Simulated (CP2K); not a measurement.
# CH5FN2 (SMILES NC(N)F): PM6

What is the vertical ionisation energy of CH5FN2 at PM6? 

The results are computed with CP2K 2026.2.

### 1 The molecule

CH5FN2 has 9 atoms, charge 0, and is taken as a singlet. SMILES: `NC(N)F`. The coordinates come from a GFN2-xTB relaxation. This is one conformer, not always the lowest.

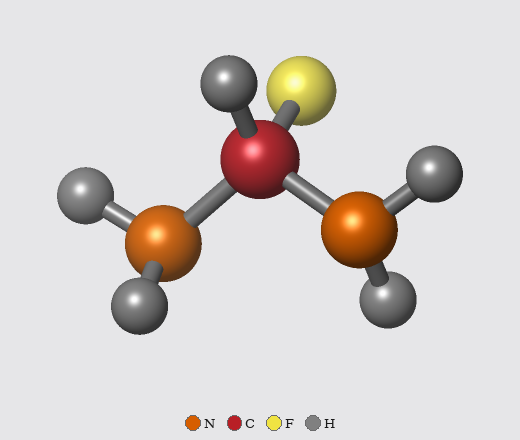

Viewed from a chosen angle; nitrogen orange, carbon red, fluorine yellow, hydrogen grey.

### 2 Energy and forces at PM6

Input file molecule.xyz:

```xyz
9

N     -0.953330     0.537440    -0.570640
C      0.343560     0.064780    -0.210930
N      0.296590    -0.529970     1.066820
F      0.715860    -0.858210    -1.212730
H     -0.931380     1.077220    -1.425560
H     -1.351740     1.082890     0.179610
H      1.160700     0.814640    -0.239940
H      1.172500    -0.977120     1.304890
H     -0.452750    -1.211660     1.108480
```

Input file job.inp:

```
&GLOBAL
  PROJECT_NAME job
  RUN_TYPE ENERGY_FORCE
  PRINT_LEVEL MEDIUM
&END GLOBAL

&FORCE_EVAL
  METHOD Quickstep
  &DFT
    &QS
      METHOD PM6
      EPS_DEFAULT 1.0E-10
      &SE
        &COULOMB
          CUTOFF [angstrom] 50
          RC_RANGE [angstrom] 0
        &END COULOMB
        &EXCHANGE
          CUTOFF [angstrom] 50
          RC_RANGE [angstrom] 0
        &END EXCHANGE
      &END SE
    &END QS
    &POISSON
      PERIODIC NONE
      POISSON_SOLVER ANALYTIC
    &END POISSON
    # self-consistent field
    &SCF
      SCF_GUESS ATOMIC
      EPS_SCF 1.0E-06
      MAX_SCF 30
      &OT
        MINIMIZER DIIS
        PRECONDITIONER FULL_ALL
      &END OT
      &OUTER_SCF
        EPS_SCF 1.0E-06
        MAX_SCF 10
      &END OUTER_SCF
    &END SCF
    &PRINT
      &MOMENTS
        PERIODIC F
        REFERENCE COM
        MAX_MOMENT 1
      &END MOMENTS
      &MO_CUBES
        NLUMO 5
        NHOMO -1
        WRITE_CUBE F
      &END MO_CUBES
      &HIRSHFELD OFF
      &END HIRSHFELD
    &END PRINT
  &END DFT
  &SUBSYS
    &CELL
      ABC 18.5 18.3 18.7
      PERIODIC NONE
    &END CELL
    &TOPOLOGY
      COORD_FILE_NAME molecule.xyz
      COORD_FILE_FORMAT XYZ
      &CENTER_COORDINATES
      &END CENTER_COORDINATES
    &END TOPOLOGY
  &END SUBSYS
  &PRINT
    &FORCES ON
    &END FORCES
  &END PRINT
&END FORCE_EVAL
```

Command:

```bash
$ OMP_NUM_THREADS=1 cp2k.psmp -i job.inp > job.out 2>&1
```

What it wrote:

```text
CP2K| version string:                                       CP2K version 2026.2
[...]
 GLOBAL| Method name                                                        CP2K
[...]
 GLOBAL| Run type                                                   ENERGY_FORCE
[...]
                             - Atoms:                                          9
[...]
                             - Spherical basis functions:                     21
[...]
 Number of electrons:                                                         26
[...]
     1 OT DIIS     0.15E+00    0.0     0.42108818       -32.1425831108 -3.21E+01
[...]
     6 OT DIIS     0.15E+00    0.0     0.00000067       -37.5128733475 -5.34E-10
  *** SCF run converged in     6 steps ***
  Core-core repulsion energy [eV]:                           1849.41916792656025
  Core Hamiltonian energy [eV]:                             -1688.35111149025306
  Two-electron integral energy [eV]:                        -2363.69050531396533
  Electronic energy [eV]:                                   -2870.19636414723527
  Total energy [eV]:                                        -1020.77719622067525
  Atomic reference energy [eV]:                              1018.82355073251006
  Heat of formation [kcal/mol]:                               -45.05213879588191
[...]
 SE_DIPOLE| Moment [Debye]         -0.61875438      -1.46092739      -0.88130943
 SE_DIPOLE| Derivative [a.u.]       0.00000000       0.00000000       0.00000000
 *** WARNING in qs_scf_post_se.F:140 :: Printing of MO cube files not ***
 *** implemented for Semi-Empirical method.                           ***
 ENERGY| Total FORCE_EVAL ( QS ) energy [hartree]            -37.512873347509235
 FORCES| Atomic forces [hartree/bohr]
 FORCES|   Atom     x               y               z               |f|
 FORCES|      1 -3.43880992E-02  1.32438221E-02 -1.63098692E-02   4.02982881E-02
 FORCES|      2  4.11182519E-02  5.16592724E-03 -3.56339492E-02   5.46550618E-02
 FORCES|      3  2.42905066E-04 -2.59498526E-02  3.69970296E-02   4.51910838E-02
 FORCES|      4 -2.52296448E-03  2.45243667E-03  4.16420988E-03   5.45164556E-03
 FORCES|      5 -5.42523693E-03  3.26927381E-03 -3.54128180E-03   7.25686047E-03
 FORCES|      6 -8.80172391E-03  4.59083945E-03  1.62184585E-03   1.00586547E-02
 FORCES|      7  1.09770812E-02  8.40019245E-03 -4.07066463E-03   1.44093670E-02
 FORCES|      8  2.81741765E-03 -4.22459751E-03  6.74588288E-03   8.44345914E-03
 FORCES|      9 -4.01763138E-03 -6.94804163E-03  1.00267966E-02   1.28434144E-02
 FORCES| Sum     3.05311332E-16  1.66533454E-16 -5.44703171E-16
 FORCES| Total atomic force                                       6.46258420E-16
[...]
```

Run time: 1.3 s. Hardware: 1 thread of Intel Xeon Platinum 8488C (Sapphire Rapids), shared host; peak memory 0.19 GiB.

### 3 The doublet cation, same level

molecule.xyz is that of step 2.

Input file calc.inp:

```
&GLOBAL
   PROJECT_NAME calc
   RUN_TYPE ENERGY_FORCE
   PRINT_LEVEL MEDIUM
&END GLOBAL

&FORCE_EVAL
   METHOD QUICKSTEP
   &DFT
      CHARGE 1
      MULTIPLICITY 2
      UNRESTRICTED_KOHN_SHAM T
      &QS
         METHOD PM6
         EPS_DEFAULT 1.0E-10
         &SE
            &COULOMB
               CUTOFF [angstrom] 50
               RC_RANGE [angstrom] 0
            &END COULOMB
            &EXCHANGE
               CUTOFF [angstrom] 50
               RC_RANGE [angstrom] 0
            &END EXCHANGE
         &END SE
      &END QS
      ! no periodic images
      &POISSON
         PERIODIC NONE
         POISSON_SOLVER ANALYTIC
      &END POISSON
      &SCF
         SCF_GUESS ATOMIC
         EPS_SCF 1.0E-06
         MAX_SCF 150
         ADDED_MOS 8
         &DIAGONALIZATION
            ALGORITHM STANDARD
         &END DIAGONALIZATION
         &MIXING
            METHOD DIRECT_P_MIXING
            ALPHA 0.4
         &END MIXING
      &END SCF
      ! extra output
      &PRINT
         &MOMENTS
            PERIODIC F
            REFERENCE COM
            MAX_MOMENT 1
         &END MOMENTS
         &MO ON
            ENERGIES T
            OCCUPATION_NUMBERS T
            NDIGITS 6
            &EACH
               QS_SCF 0
            &END EACH
            ADD_LAST NUMERIC
         &END MO
         &HIRSHFELD OFF
         &END HIRSHFELD
      &END PRINT
   &END DFT
   ! atoms, cell and kinds
   &SUBSYS
      ! vacuum box
      &CELL
         ABC [angstrom] 18.5 18.3 18.7
         PERIODIC NONE
      &END CELL
      &TOPOLOGY
         COORD_FILE_NAME molecule.xyz
         COORD_FILE_FORMAT XYZ
         &CENTER_COORDINATES
         &END CENTER_COORDINATES
      &END TOPOLOGY
   &END SUBSYS
   ! extra output
   &PRINT
      &FORCES ON
      &END FORCES
   &END PRINT
&END FORCE_EVAL
```

Command:

```bash
$ OMP_NUM_THREADS=1 cp2k.psmp -i calc.inp -o calc.out
```

What it wrote:

```text
CP2K| version string:                                       CP2K version 2026.2
[...]
 GLOBAL| Method name                                                        CP2K
[...]
 GLOBAL| Run type                                                   ENERGY_FORCE
[...]
                             - Atoms:                                          9
[...]
                             - Spherical basis functions:                     21
[...]
 Number of electrons:                                                         13
[...]
     1 P_Mix/Diag. 0.40E+00    0.0     0.35124131       -30.7703568868 -3.08E+01
[...]
    20 DIIS/Diag.  0.41E-06    0.0     0.00000086       -37.1585715486 -4.27E-11
  *** SCF run converged in    20 steps ***
  Core-core repulsion energy [eV]:                           1849.41916792656025
  Core Hamiltonian energy [eV]:                             -1639.99865255531495
  Two-electron integral energy [eV]:                        -2441.11333868034171
  Electronic energy [eV]:                                   -2860.55532189548558
  Total energy [eV]:                                        -1011.13615396892544
  Atomic reference energy [eV]:                              1018.82355073251006
  Heat of formation [kcal/mol]:                               177.27559481493910
[...]
 SE_DIPOLE| Moment [Debye]          2.91923050      -3.61304187       0.15566117
 SE_DIPOLE| Derivative [a.u.]       0.00000000       0.00000000       0.00000000
 ENERGY| Total FORCE_EVAL ( QS ) energy [hartree]            -37.158571548557838
 FORCES| Atomic forces [hartree/bohr]
 FORCES|   Atom     x               y               z               |f|
 FORCES|      1  1.07165540E-02  6.36115076E-02 -6.29353305E-03   6.48141727E-02
 FORCES|      2  3.22845450E-02 -5.07221435E-02 -3.82994918E-02   7.12872973E-02
 FORCES|      3 -6.77298902E-03 -1.70371786E-02  2.93911084E-02   3.46406710E-02
 FORCES|      4 -5.01325142E-03  1.00962448E-02  6.22294876E-03   1.28760219E-02
 FORCES|      5 -2.11966028E-02 -8.40672845E-03 -2.06780136E-02   3.07822887E-02
 FORCES|      6 -2.88692698E-02 -4.37224779E-03  9.58135264E-03   3.07303370E-02
 FORCES|      7  1.29686247E-02  2.36642661E-02 -4.85669368E-03   2.74184279E-02
 FORCES|      8  8.90737425E-03 -3.54441553E-03  1.27509602E-02   1.59527798E-02
 FORCES|      9 -3.02498485E-03 -1.32893047E-02  1.21813621E-02   1.82795442E-02
 FORCES| Sum     1.11022302E-16  2.77555756E-17 -2.01227923E-16
 FORCES| Total atomic force                                       2.31492982E-16
[...]
```

It took 0.96 s on 1 thread of Intel Xeon Platinum 8488C (Sapphire Rapids), shared host; peak memory 0.19 GiB.

### 4 What came out

Level: PM6.

| quantity | value |
| --- | --- |
| singlet CH5FN2: total energy | -37.51287 Eh |
| singlet CH5FN2: dipole moment | 1.81 D |
| singlet CH5FN2: heat of formation at this unrelaxed shape | -45.1 kcal/mol |
| singlet CH5FN2: largest force on an atom | 2.810 eV/Å |
| doublet cation: total energy | -37.15857 Eh |
| doublet cation: HOMO energy (highest over α and β) | -16.06 eV |
| doublet cation: LUMO energy (lowest over α and β) | -9.20 eV |
| doublet cation: heat of formation at this unrelaxed shape | 177.3 kcal/mol |
| doublet cation: largest force on an atom | 3.666 eV/Å |
| vertical ionisation energy (to the doublet cation) | 9.641 eV |

**Reading.** Removing an electron at fixed nuclei costs 9.64 eV (930 kJ/mol). The largest force (singlet CH5FN2) is 2.81 eV/Å: the shape isn't a stationary point for this species at this level.
